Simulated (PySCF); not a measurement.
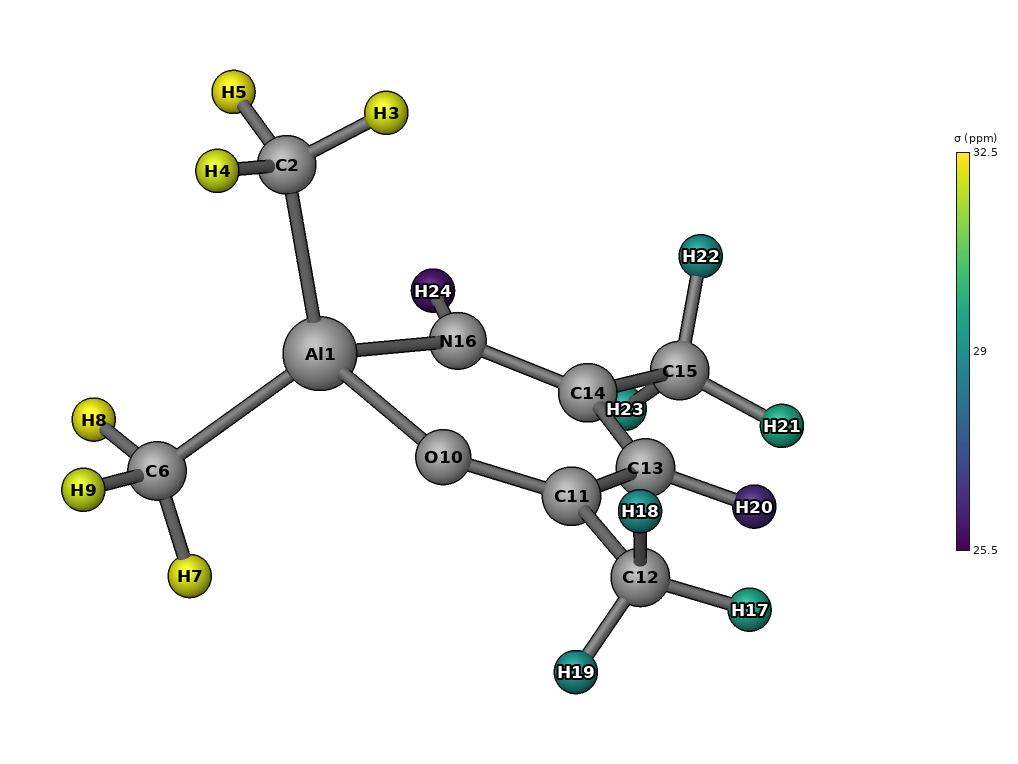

Atoms are coloured by their isotropic NMR shieldings (H only, the others grey). The geometry was computed by an optimisation with PBE0-D3(BJ)/def2-SVP. No frequency run is at hand to confirm it as a minimum. Method: GIAO PBE0/pcSseg-1 (pcSseg-2 on Al) NMR shielding, non-relativistic, gas phase (PySCF 2.14.0).

Which H atom is the most shielded (lowest chemical shift)?

Answer. H5 (32.23 ppm).

Which H atom is the least shielded (highest chemical shift)?

Answer. H24 (25.93 ppm).

How wide is the range of H shifts?

Answer. 6.30 ppm.

List the isotropic NMR shieldings of the H atoms.

```
atom  σ (ppm)
  H3    32.08
  H4    31.96
  H5    32.23
  H7    32.08
  H8    32.20
  H9    31.94
 H17    29.58
 H18    29.08
 H19    29.09
 H20    26.33
 H21    29.69
 H22    29.13
 H23    29.33
 H24    25.93
```

Timing: the PBE0/pcSseg-1 Al:pcSseg-2 NMR shielding run behind this (24 atoms in its input) took 58 s of wall time on 2 threads of Intel Xeon Platinum 8375C, with a peak memory of 2.2 GiB. The host was shared with other jobs.
